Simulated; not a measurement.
## KAg: single-point calculation

KAg (Cmmm, 4 atoms in the cell), computed with DFT PBE, scalar-relativistic, plane waves, PAW, no spin polarisation.

The structure was made by swapping elements on the sites of another compound; it need not be a known phase. It belongs to a series of runs on one base structure; here: the structure that the rattled caesium chloride type (Pm-3m, No. 221) fell into. Figures and captions count atoms from 1; the log counts them from 0 in places.

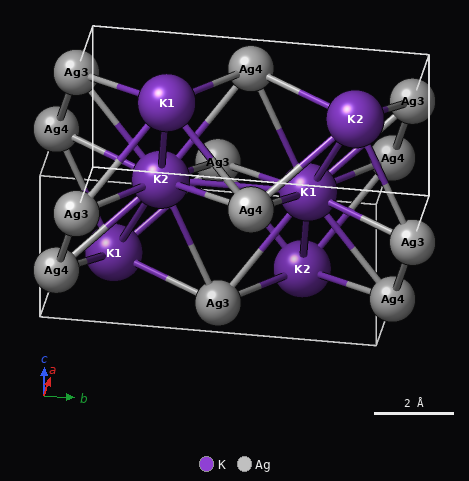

Figure 1. The input geometry (ball-and-stick view of the cell 2 times as large as that of the calculation, set on its symmetry axes, seen at an oblique angle; atoms are numbered from 1 in the order of the input).

Input:
```yaml
crystal:
  lattice:
    - [3.9060502475, -4.3219130659, 0.0]
    - [3.9060502475, 4.3219130659, 0.0]
    - [0.0, 0.0, 4.1092589728]
  atoms:
    - { symbol: K, position: [0.7803435478, 0.2196564522, 0.5] }
    - { symbol: K, position: [0.2196564522, 0.7803435478, 0.5] }
    - { symbol: Ag, position: [0.6892100314, 0.6892100314, 0.0] }
    - { symbol: Ag, position: [0.3107899686, 0.3107899686, 0.0] }
basis:
  ecutwfc: 420
kpoints:
  mp_grid: { grid: [4, 4, 4] }
hamiltonian:
  xc: pbe
scf:
  occupations: { method: gaussian, width: 0.1 }
  lower_state_search: "off"
output:
  forces: true
  stress: true
  eigenvalues: true
```

Launched with:
```bash
dft run input.yaml --threads 1 --pin off --max-ram 2560MiB --backend cpu --events-out ev --progress --plain --runs-dir out
```

Output:
```
Engine: dft, x86_64-unknown-linux-gnu
Pseudopotentials: kind: paw
Pseudopotential: K, paw, valence charge 9, recommended cutoff 420 eV (normal), K.paw
Pseudopotential: Ag, paw, valence charge 19, recommended cutoff 420 eV (normal), Ag.paw
Functional definition: PBE
  parameter kappa = 0.804
  parameter beta = 0.06672455060314922
  exchange = pbe_x(kappa = kappa, mu = beta*pi^2/3)
  correlation = pbe_c(beta = beta)
Crystal: 4 atoms, lattice volume = 138.742 Å³
Basis set: ecut = 420 eV, 2683 PW (Γ), exchange–correlation on 80×80×60 points (8 copies of the dense FFT grid, shifted against one another)
Bands: 34, of which v1, the nominal top of the filled ones, is band 28 counted from 1 (27 counted from 0)
Symmetry: 8 space group operations
Space group: Cmmm (ITA 65), of the structure as read, at distance tolerance 5.2e-5 Å
k-points: 21 of 64
Non-local potential: K, projectors of the file, l = 0: 3, l = 1: 2, l = 2: 2
Non-local potential: Ag, projectors of the file, l = 0: 3, l = 1: 2, l = 2: 2, l = 3: 1
PAW form: soft (Blöchl's): semilocal exchange-correlation on the pseudo side does not see the compensation charge
PAW one-centre angular grid: K, 110 points (default); XC on 64 Gauss nodes
PAW one-centre angular grid: Ag, 590 points (default); XC on 64 Gauss nodes
Initial density: superposition of atomic densities (neutral atoms: chi_scale 0, normalization atom), corrected by the library's trained network
Initial wavefunctions: pseudopotential atomic-orbital guess
Functional: x = pbe(κ = 0.804, μ = 0.2195149727645171), c = pbe(β = 0.06672455060314922)
SCF iter   1: F=—  HF=-18256.353441 eV  |F-HF|=—  |Δ(HF+E_count)|=         —  Δρ=1.61e-3  dr2=6.82e-3  ethr=1.77e-3  ⟨swp⟩=7.0  Hψ=2862  notcnv=0
preconditioner: auto → LDOS  [insulator: Δε(μ)=0.146 eV  Ē_g=10.049 eV  σ=0.100 eV  W_gap=0.68  n_scr=34 (ndim 8)  ℏωp=18.9 eV  f_vac=0.018  D(μ)=1.07/eV (n_scr^D=4)  ε∞_Penn≈4.5  β→1.0]
SCF iter   2: F=—  HF=-18256.356509 eV  |F-HF|=—  |Δ(HF+E_count)|=   3.07e-3  Δρ=2.46e-3  dr2=8.82e-3  ethr=1.22e-5  ⟨swp⟩=2.5  Hψ=1446  notcnv=0  defer=1
SCF iter   3: F=—  HF=-18256.354526 eV  |F-HF|=—  |Δ(HF+E_count)|=   1.98e-3  Δρ=1.00e-3  dr2=1.30e-3  ethr=1.22e-5  ⟨swp⟩=2.0  Hψ=1273  notcnv=0  defer=1
SCF iter   4: F=—  HF=-18256.354250 eV  |F-HF|=—  |Δ(HF+E_count)|=   2.76e-4  Δρ=2.07e-4  dr2=1.59e-4  ethr=2.32e-6  ⟨swp⟩=2.0  Hψ=934  notcnv=0  defer=1
SCF iter   5: F=—  HF=-18256.354209 eV  |F-HF|=—  |Δ(HF+E_count)|=   4.02e-5  Δρ=4.00e-5  dr2=3.19e-6  ethr=2.84e-7  ⟨swp⟩=2.0  Hψ=937  notcnv=0  defer=1
SCF iter   6: F=—  HF=-18256.354213 eV  |F-HF|=—  |Δ(HF+E_count)|=   3.77e-6  Δρ=9.06e-6  dr2=1.42e-7  ethr=5.70e-9  ⟨swp⟩=2.0  Hψ=1033  notcnv=0  defer=1
SCF iter   7: F=-18256.354213 eV  HF=-18256.354213 eV  |F-HF|=1.37e-9  |Δ(HF+E_count)|=   7.70e-8  Δρ=2.88e-6  dr2=1.21e-8  ethr=1.79e-10  ⟨swp⟩=8.2  Hψ=3091  notcnv=0
SCF 1 converged in 7 iterations: F = -18256.354213 eV  dr2 = 1.21e-8
  greatest PAW one-centre occupation: 1.000 electrons in one spin orbital (limit 2), on the Ag atom at site 3 (counted from 0), in its partial waves of l = 0
```

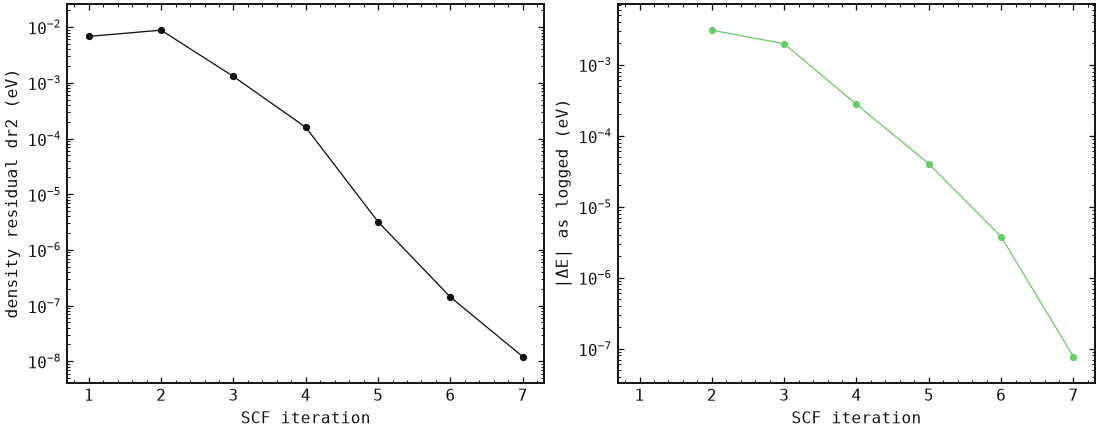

Figure 2. Convergence of the self-consistent field: density residual dr2 and size of the energy change against the SCF iteration. The residual falls almost steadily, with no more than small rises.

```
SCF converged after 7 iterations
Free energy (F): -18256.354213 eV
Harris-Foulkes:  -18256.354213 eV  (|F-HF|=1.37e-9)
Internal energy: -18256.348568 eV  (E = F + TS)
E sigma→0 (E₀):  -18256.351391 eV
Entropy (-TS):   -0.005645 eV (-1.411 meV/atom)
Fermi energy:    6.140643 eV
--- Per-component energies (eV) ---
  E_band       = -1067.983719
  E_kinetic    = 1564.889717
  E_local      = -8391.424432  (includes V_loc(G=0)·N_el)
  E_nonlocal   = 185.970751
  E_hartree    = 3627.544292
  E_xc         = -637.954122
  E_vxc        = -796.341696  (∫ρ·V_xc dr)
  E_paw        = -9370.168009  (= ΣΔE_a)
  E_vpaw       = -886.168170  (= ΣTr[D̂ρ^β])
  E_aug_tail   = 0.000620  (compensation charges beyond the density's cutoff)
  E_ewald      = -5235.207386
  E_smearing   = -0.005645  (= −TS)
  E_closure    = 0.000000  (closes the sum)
  Σ components = -18256.354213   (vs F -18256.354213, Δ=0.00e0)
--- Forces (eV/Å), atoms counted from 1 ---
  atom   1  K      0.00000000     0.00296747     0.00000000
  atom   2  K      0.00000000    -0.00296747     0.00000000
  atom   3  Ag    -0.01833713     0.00000000     0.00000000
  atom   4  Ag     0.01833713     0.00000000     0.00000000
  max |Σ_I F_I| component: 6.94e-18 eV/Å
--- Stress (GPa, compression-positive) ---
       -0.087296       0.000000       0.000000
        0.000000      -0.121848       0.000000
        0.000000       0.000000       0.282729
  P = ⅓ Tr σ = 0.0245 GPa (0.245 kbar)
--- Band table (eV; the first three rows and the last of 21) ---
  k-point 0: bands = ["-85.3781", "-85.3761", "-48.8850", "-48.8824", "-48.8753", "-48.8497", "-48.8469", "-48.8427", "-25.0234", "-24.9995", "-8.6270", "-8.5796", "-8.4672", "-8.4512", "-8.4498", "-8.4329", "1.6959", "1.8831", "2.0156", "2.0754", "2.2119", "2.2600", "2.2811", "2.3425", "2.4628", "2.5480", "2.5854", "5.6089", "7.3513", "7.8737", "9.1542", "10.0612", "10.0994", "10.6470"]
  k-point 1: bands = ["-85.3781", "-85.3761", "-48.8850", "-48.8824", "-48.8753", "-48.8500", "-48.8472", "-48.8427", "-25.0193", "-24.9957", "-8.6181", "-8.5708", "-8.5440", "-8.4993", "-8.4452", "-8.4437", "1.7244", "1.9229", "2.0070", "2.1134", "2.2180", "2.2386", "2.3478", "2.4674", "2.5088", "2.6287", "2.9819", "6.0942", "7.4210", "7.8564", "8.0495", "9.6116", "10.2838", "10.6484"]
  k-point 2: bands = ["-85.3781", "-85.3761", "-48.8849", "-48.8824", "-48.8753", "-48.8503", "-48.8475", "-48.8427", "-25.0152", "-24.9918", "-8.6190", "-8.6092", "-8.5643", "-8.5618", "-8.4391", "-8.4378", "1.7487", "1.9503", "1.9603", "2.1770", "2.1869", "2.1972", "2.4448", "2.4677", "2.4719", "2.7134", "4.3674", "5.6437", "7.6201", "7.6332", "7.8175", "7.8751", "9.7806", "10.6002"]
  k-point 20: bands = ["-85.3781", "-85.3761", "-48.8851", "-48.8822", "-48.8753", "-48.8503", "-48.8476", "-48.8427", "-25.0047", "-25.0022", "-8.6277", "-8.5907", "-8.5834", "-8.5831", "-8.4230", "-8.4194", "1.7385", "1.8859", "1.9754", "2.0405", "2.2272", "2.2319", "2.3843", "2.4515", "2.4632", "2.7063", "4.9120", "5.8016", "7.2026", "7.3437", "7.7727", "8.0721", "9.3928", "9.8457"]
```

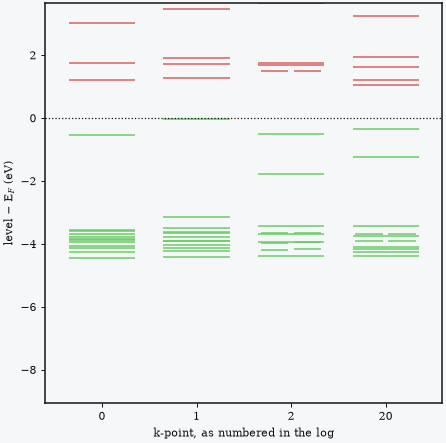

Figure 3. Kohn–Sham levels near the Fermi level (dotted) at the few k-points that the log prints; levels within 0.02 eV of each other stand side by side. The system is metallic on the full mesh.

Summary:

- outcome: converged
- space group (tolerance 0.01 Å): Cmmm (65)
- electrons treated: 56
- free energy: −18256.3542 eV
- Fermi energy: 6.141 eV
- gap on the k-point mesh: none (metallic)
- pressure: 0.02 GPa
- largest force (length of the vector): 0.018 eV/Å
- hardware: 1 thread of Intel Xeon (Granite Rapids), 192 GiB of memory available, shared host
- wall time: 2.4 s
- peak memory: 0.44 GiB
